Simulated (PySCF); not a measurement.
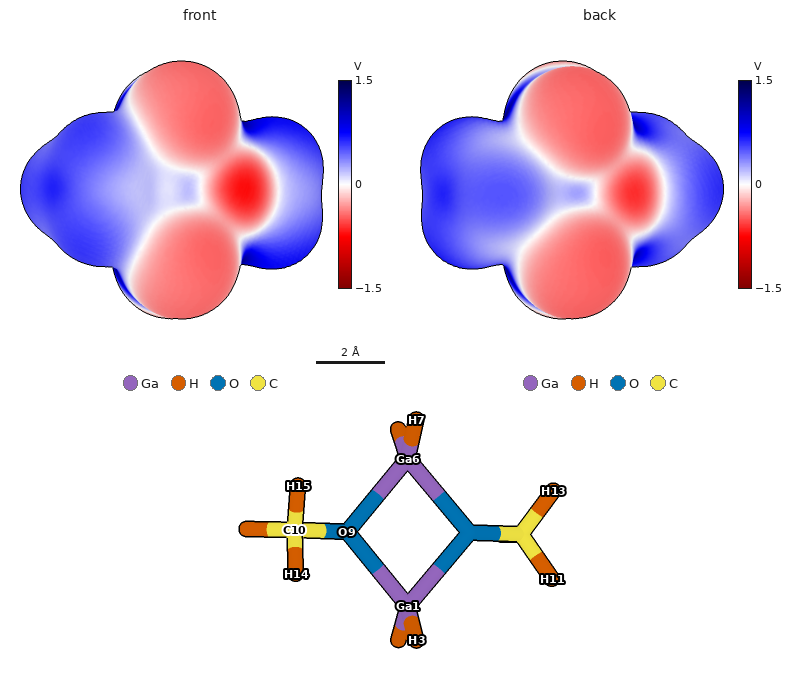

C$_{2}$H$_{10}$Ga$_{2}$O$_{2}$ ((H2Ga-mu-OMe)2). The molecular electrostatic potential painted on the density surface at 0.001 e/bohr³, seen from the front and from behind; the colour scale runs from red (negative) to blue (positive). The bare structure is drawn below in the same view.

Geometry: PBE0-D3(BJ)/def2-SVP.

Method: wB97X-D/def2-SVPD, SCF density, gas phase in PySCF.

```yaml
atoms:
  - { symbol: Ga, position_ang: [-0.2276, 1.3640, 0.5631] }
  - { symbol: H, position_ang: [-1.7210, 1.8416, 0.5314] }
  - { symbol: H, position_ang: [1.0200, 2.1462, 1.0983] }
  - { symbol: O, position_ang: [-0.2462, -0.5061, 1.1418] }
  - { symbol: C, position_ang: [-1.2003, -1.0211, 2.0399] }
  - { symbol: Ga, position_ang: [0.1855, -1.3684, -0.5606] }
  - { symbol: H, position_ang: [1.6434, -1.9432, -0.5834] }
  - { symbol: H, position_ang: [-1.1281, -2.0535, -1.0741] }
  - { symbol: O, position_ang: [0.3028, 0.5026, -1.1056] }
  - { symbol: C, position_ang: [1.2326, 1.0177, -2.0278] }
  - { symbol: H, position_ang: [-1.2207, -0.4169, 2.9611] }
  - { symbol: H, position_ang: [-2.2153, -1.0260, 1.6040] }
  - { symbol: H, position_ang: [-0.9374, -2.0527, 2.3235] }
  - { symbol: H, position_ang: [1.7263, 1.9174, -1.6235] }
  - { symbol: H, position_ang: [2.0180, 0.2751, -2.2486] }
  - { symbol: H, position_ang: [0.7337, 1.2895, -2.9729] }
```

Where is the surface potential most negative and most positive?

Answer. The most negative region (about −0.7 V) lies over O4, the most positive (about +1.2 V) over Ga1 and Ga6.

What dipole moment does the calculation give?

Answer. Its dipole moment is 0.05 D.

Cost: the TDDFT wB97X-D/def2-SVPD run behind this (16 atoms in its input) took 16 min of wall time on one thread of Intel Xeon at 2.5 GHz, with a peak memory of 1.4 GiB. The host was shared with other jobs.
